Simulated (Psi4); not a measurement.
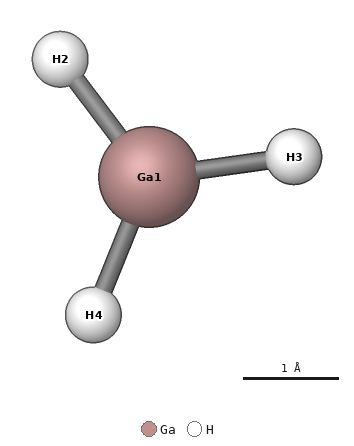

The starting structure (ball-and-stick view, seen at a tilt; atoms are numbered from 1 in the order of the input). Sticks mark near contacts. Bond lengths as drawn: Ga–H 1.57 Å.

Run report: GaH3, geometry relaxation (part 1 of 3)

GaH3, computed with wB97X-D/def2-TZVP, RKS (Psi4 1.11).

The run did not end well. The geometry comes from this level: PBE0-D4/def2-TZVP.

The input (gah3.in)
```
memory 1600 mb

molecule mol {
  Ga     0.013400    -0.014900    -0.004600
  H      1.252400     0.343800     0.887700
  H     -0.552100    -1.477800    -0.009700
  H     -0.658400     1.088700    -0.893700
  symmetry c1
}

set {
  basis def2-TZVP
  puream true
  scf_type pk
  dft_radial_points 35
  dft_spherical_points 110
  g_convergence gau_tight
  geom_maxiter 50
}

e, wfn = optimize("wb97x-d", return_wfn=True)
```

Machine: 1 thread of AMD EPYC (Zen 3), 24 GiB of memory available, shared host.

Run as:
```bash
psi4 -i gah3.in -o gah3.out -n 1
```

Output
```
Psi4 1.11 release

gradient() will perform analytic gradient computation.

   => Loading Basis Set <=

    Name: DEF2-TZVP
    Role: ORBITAL
    Keyword: BASIS

   => WB97X-D: Empirical Dispersion <=

    Chai and Head-Gordon Dispersion Correction

        s6 =       1.000000

         ---------------------------------------------------------
                                   SCF
                              RKS Reference
                        1 Threads,   1525 MiB Core
         ---------------------------------------------------------

  ==> Geometry <==

    Molecular point group: c1
    Full point group: C1

    Geometry (in Angstrom), charge = 0, multiplicity = 1:

       Center              X                  Y                   Z               Mass
    ------------   -----------------  -----------------  -----------------  -----------------
         GA          -0.000023812720     0.000008404489     0.000026614217    68.925573500000
         H            1.238976187280     0.358708404489     0.892326614217     1.007825032230
         H           -0.565523812720    -1.462891595511    -0.005073385783     1.007825032230
         H           -0.671823812720     1.103608404489    -0.889073385783     1.007825032230

  Running in c1 symmetry.

  Rotational constants: A =      4.53335  B =      4.53309  C =      2.26661 [cm^-1]
  Rotational constants: A = 135906.45344  B = 135898.64237  C =  67951.31415 [MHz]
  Nuclear repulsion =   31.962558411197463

  Charge       = 0
  Multiplicity = 1
  Electrons    = 34
  Nalpha       = 17
  Nbeta        = 17

  ==> Algorithm <==

  SCF Algorithm Type is PK.
  DIIS enabled.
  MOM disabled.
  Fractional occupation disabled.
  Guess Type is SAD.
  Energy threshold   = 1.00e-08
  Density threshold  = 1.00e-08
  Integral threshold = 1.00e-12

  ==> Primary Basis <==

  Basis Set: DEF2-TZVP
    Blend: DEF2-TZVP
    Number of shells: 28
    Number of basis functions: 66
    Number of Cartesian functions: 73
    Spherical Harmonics?: true
    Max angular momentum: 3

  ==> DFT Potential <==

   => LibXC <=

    Version 7.1.2

   => Composite Functional: WB97X-D <=

    wB97X-D Hyb-GGA Exchange-Correlation Functional

    Deriv               =              1
    GGA                 =           TRUE
    Meta                =          FALSE

    Exchange Hybrid     =           TRUE
    MP2 Hybrid          =          FALSE

   => Exchange-Correlation Functionals <=

    1.0000   wB97X-D range-separated functional

   => Exact (HF) Exchange <=

    0.7780            HF,LR [omega = 0.2000]
    0.2220               HF

   => LibXC Density Thresholds  <==

    XC_HYB_GGA_XC_WB97X_D:  1.00E-14

   => Molecular Quadrature <=

    Radial Scheme          =       TREUTLER
    Pruning Scheme         =           NONE
    Nuclear Scheme         =       TREUTLER

    Blocking Scheme        =         OCTREE
    BS radius alpha        =              1
    Pruning alpha          =              1
    Radial Points          =             35
    Spherical Points       =            110
    Total Points           =          15097
    Total Blocks           =            153
    Max Points             =            249
    Max Functions          =             66
    Weights Tolerance      =       1.00E-15

  ==> Integral Setup <==

  Using in-core PK algorithm.
   Calculation information:
      Number of atoms:                   4
      Number of AO shells:              28
      Number of primitives:             56
      Number of atomic orbitals:        73
      Number of basis functions:        66

      Integral cutoff                 1.00e-12
      Number of threads:                 1

  Performing in-core PK
  Using 7336098 doubles for integral storage.
  We computed 82590 shell quartets total.
  Whereas there are 82621 unique shell quartets.

  Computing range-separated integrals for PK
  We computed 82590 wK shell quartets total.
  Whereas there are 82621 wK unique shell quartets.

  ==> DiskJK: Disk-Based J/K Matrices <==

    J tasked:                  Yes
    K tasked:                  Yes
    wK tasked:                 Yes
    Omega:               2.000E-01
    Memory [MiB]:             1117
    Schwarz Cutoff:          1E-12

  Cached 100.0% of DFT collocation blocks in 0.027 [GiB].

  Minimum eigenvalue in the overlap matrix is 9.6314589795E-03.
  Reciprocal condition number of the overlap matrix is 2.1631308156E-03.
    Using symmetric orthogonalization.

  ==> Pre-Iterations <==

  SCF Guess: Superposition of Atomic Densities via on-the-fly atomic UHF (no occupation information).

   -------------------------
    Irrep   Nso     Nmo
   -------------------------
     A         66      66
   -------------------------
    Total      66      66
   -------------------------

  ==> Iterations <==

                        Total Energy        Delta E     RMS |[F,P]|

   @RKS iter SAD: -1923.11085325647741   -1.92311e+03   0.00000e+00
   @RKS iter   1: -1924.72635545296657   -1.61550e+00   4.97137e-02 ADIIS/DIIS
   @RKS iter   2: -1890.73957627136770    3.39868e+01   1.78986e-01 ADIIS
   @RKS iter   3: -1925.10507253787841   -3.43655e+01   5.25394e-02 ADIIS/DIIS
   @RKS iter   4: -1926.69868078818718   -1.59361e+00   1.63309e-03 ADIIS/DIIS
   @RKS iter   5: -1926.70140710565647   -2.72632e-03   1.77079e-04 ADIIS/DIIS
   @RKS iter   6: -1926.70149575152277   -8.86459e-05   3.03253e-05 DIIS
   @RKS iter   7: -1926.70150102311550   -5.27159e-06   4.59727e-06 DIIS
   @RKS iter   8: -1926.70150121535494   -1.92239e-07   9.93914e-07 DIIS
   @RKS iter   9: -1926.70150121954293   -4.18800e-09   7.34496e-08 DIIS
   @RKS iter  10: -1926.70150121956567   -2.27374e-11   5.17781e-09 DIIS
  Energy and wave function converged.

  ==> Post-Iterations <==

   Electrons on quadrature grid:
      Ntotal   =   34.0005866749 ; deviation = 5.867e-04

    Orbital Energies [Eh]
    ---------------------

    Doubly Occupied:

       1A   -372.818492     2A    -46.075245     3A    -40.808578
       4A    -40.804064     5A    -40.804062     6A     -5.613700
       7A     -3.897073     8A     -3.883794     9A     -3.883788
      10A     -0.936070    11A     -0.930114    12A     -0.930108
      13A     -0.923506    14A     -0.923470    15A     -0.547032
      16A     -0.386402    17A     -0.386389

    Virtual:

      18A     -0.005538    19A      0.106253    20A      0.133648
      21A      0.133675    22A      0.221525    23A      0.243315
      24A      0.243400    25A      0.261530    26A      0.261571
      27A      0.315173    28A      0.380516    29A      0.381851
      30A      0.381896    31A      0.453717    32A      0.563594
      33A      0.563610    34A      0.862781    35A      0.863020
      36A      0.895693    37A      0.950477    38A      0.952216
      39A      0.966926    40A      0.966983    41A      1.034094
      42A      1.034368    43A      1.119934    44A      1.120141
      45A      1.235416    46A      1.793774    47A      1.793943
      48A      1.874145    49A      1.946949    50A      1.947353
      51A      2.206662    52A      2.298424    53A      2.314499
      54A      2.314671    55A      2.351484    56A      2.351624
      57A      2.457412    58A      2.457519    59A      2.465495
      60A      2.651040    61A      2.896701    62A      2.897369
      63A      3.260979    64A      3.606883    65A      3.606891
      66A      5.105342

    Final Occupation by Irrep:
              A
    DOCC [    17 ]
    NA   [    17 ]
    NB   [    17 ]

  @RKS Final Energy: -1926.70150121956567

   => Energetics <=

    Nuclear Repulsion Energy =             31.9625584111974632
    One-Electron Energy =               -2749.2195967128973280
    Two-Electron Energy =                 847.3204175283847235
    DFT Exchange-Correlation Energy =     -56.7644992426611310
    Empirical Dispersion Energy =          -0.0003812035890464
    VV10 Nonlocal Energy =                  0.0000000000000000
    Total Energy =                      -1926.7015012195654435

Computation Completed

Properties will be evaluated at   0.000000,   0.000000,   0.000000 [a0]

Properties computed using the SCF density matrix

 Multipole Moments:

 ------------------------------------------------------------------------------------
     Multipole            Electronic (a.u.)      Nuclear  (a.u.)        Total (a.u.)
 ------------------------------------------------------------------------------------

 L = 1.  Multiply by 2.5417464519 to convert [e a0] to [Debye]
 Dipole X            :         -0.0021447            0.0016826           -0.0004621
 Dipole Y            :          0.0007095           -0.0005938            0.0001157
 Dipole Z            :          0.0030542           -0.0018805            0.0011737
 Magnitude           :                                                    0.0012667

 ------------------------------------------------------------------------------------

	total time  =          2 seconds =       0.03 minutes

         ------------------------------------------------------------
                                   SCF GRAD
         ------------------------------------------------------------

  ==> Geometry <==

    Molecular point group: c1
    Full point group: C1

    Geometry (in Angstrom), charge = 0, multiplicity = 1:

       Center              X                  Y                   Z               Mass
    ------------   -----------------  -----------------  -----------------  -----------------
         GA          -0.000023812720     0.000008404489     0.000026614217    68.925573500000
         H            1.238976187280     0.358708404489     0.892326614217     1.007825032230
         H           -0.565523812720    -1.462891595511    -0.005073385783     1.007825032230
         H           -0.671823812720     1.103608404489    -0.889073385783     1.007825032230

  Nuclear repulsion =   31.962558411197463

  ==> Basis Set <==

  Basis Set: DEF2-TZVP
    Blend: DEF2-TZVP
    Number of shells: 28
    Number of basis functions: 66
    Number of Cartesian functions: 73
    Spherical Harmonics?: true
    Max angular momentum: 3

  ==> DirectJKGrad: Integral-Direct SCF Gradients <==

    Gradient:                    1
    J tasked:                  Yes
    K tasked:                  Yes
    wK tasked:                 Yes
    Omega:               2.000E-01
    Integrals threads:           1
    Schwarz Cutoff:          1E-12

   => Molecular Quadrature <=

    Radial Scheme          =       TREUTLER
    Pruning Scheme         =           NONE
    Nuclear Scheme         =       TREUTLER

    Blocking Scheme        =         OCTREE
    BS radius alpha        =              1
    Pruning alpha          =              1
    Radial Points          =             35
    Spherical Points       =            110
    Total Points           =          15097
    Total Blocks           =            153
    Max Points             =            249
    Max Functions          =             66
    Weights Tolerance      =       1.00E-15

  -Total Gradient:
     Atom            X                  Y                   Z
    ------   -----------------  -----------------  -----------------
       1       -0.000161041942     0.000280553178    -0.000061530593
       2        0.000593028267    -0.000035553644     0.000448454524
       3       -0.000235555793    -0.000622205403    -0.000042115649
       4       -0.000178268722     0.000604525738    -0.000374459793

	total time  =          3 seconds =       0.05 minutes

    			-----------------------------------------

    			 OPTKING 3.0: for geometry optimizations

    			        with contributions from

    			-----------------------------------------

	                            ===> Fragment 1 <==

	 Z (Atomic Numbers)          Masses                          Geom
	      31.000000            68.925573         -0.00004500  0.00001588  0.00005029
	       1.000000             1.007825          2.34132567  0.67786064  1.68625292
	       1.000000             1.007825         -1.06868512 -2.76446447 -0.00958731
	       1.000000             1.007825         -1.26956301  2.08551763 -1.68010520

	 - Coordinate -           - BOHR/RAD -       - ANG/DEG -
	 R(1,2)           =         2.963911           1.568434
	 R(1,3)           =         2.963855           1.568404
	 R(1,4)           =         2.963767           1.568358
	 B(2,1,3)         =         2.094385         119.999403
	 B(2,1,4)         =         2.094353         119.997568
	 B(3,1,4)         =         2.094446         120.002937
	 O(2,1,3,4)       =         0.001668           0.095577
	 O(3,1,2,4)       =        -0.001668          -0.095571
	 O(4,1,2,3)       =         0.001668           0.095573

	        --- Internal Coordinate Step in ANG or DEG, aJ/ANG or AJ/DEG ---
	-------------------------------------------------------------------------------
	           Coordinate      Previous         Force          Change          New
	           ----------      --------        ------          ------        ------
	               R(1,2)       1.56843       -0.00579       -0.00262       1.56581
	               R(1,3)       1.56840       -0.00593       -0.00269       1.56572
	               R(1,4)       1.56836       -0.00553       -0.00251       1.56585
	             B(2,1,3)     119.99940        0.00002        0.07635     120.07575
	             B(2,1,4)     119.99757       -0.00001       -0.06062     119.93695
	             B(3,1,4)     120.00294       -0.00001       -0.05530     119.94763
	           O(2,1,3,4)       0.09558       -0.00000       -2.07875      -1.98317
	           O(3,1,2,4)      -0.09557        0.00000        2.07853       1.98296
	           O(4,1,2,3)       0.09557       -0.00000       -2.08131      -1.98573
	-------------------------------------------------------------------------------

	                                 ==> Convergence Check <==

	Measures of convergence in internal coordinates in au.

	Criteria marked as inactive (o), active & met (*), and active & unmet ( ).

	----------------------------------------------------------------------------------------------~
	   Step    Total Energy     Delta E     Max Force     RMS Force      Max Disp      RMS Disp   ~
	----------------------------------------------------------------------------------------------~
	  Convergence Criteria              o    1.50e-05 *    1.00e-05 *    6.00e-05 *    4.00e-05 *~
	----------------------------------------------------------------------------------------------~
	     1   -1926.70150122   -1.93e+03 o    7.20e-04      4.17e-04      3.63e-02      2.12e-02    ~
	----------------------------------------------------------------------------------------------

Next Geometry in Ang
	Fragment 1 (Ang)

	   Ga   0.0088993581  -0.0037466760  -0.0103900706
	    H   1.2340947966   0.3599540742   0.8942537409
	    H  -0.5680385855  -1.4592684608  -0.0019652266
	    H  -0.6733508201   1.1024946806  -0.8836919869

    Structure for next step:
    Molecular point group: c1
    Full point group: C1

    Geometry (in Angstrom), charge = 0, multiplicity = 1:
```

Cost: the Psi4 run behind this (4 atoms in its input) was stopped at its time limit after 3 min of wall time on one thread of AMD EPYC 7B13 (Zen 3). The machine was shared, so the time is rough.
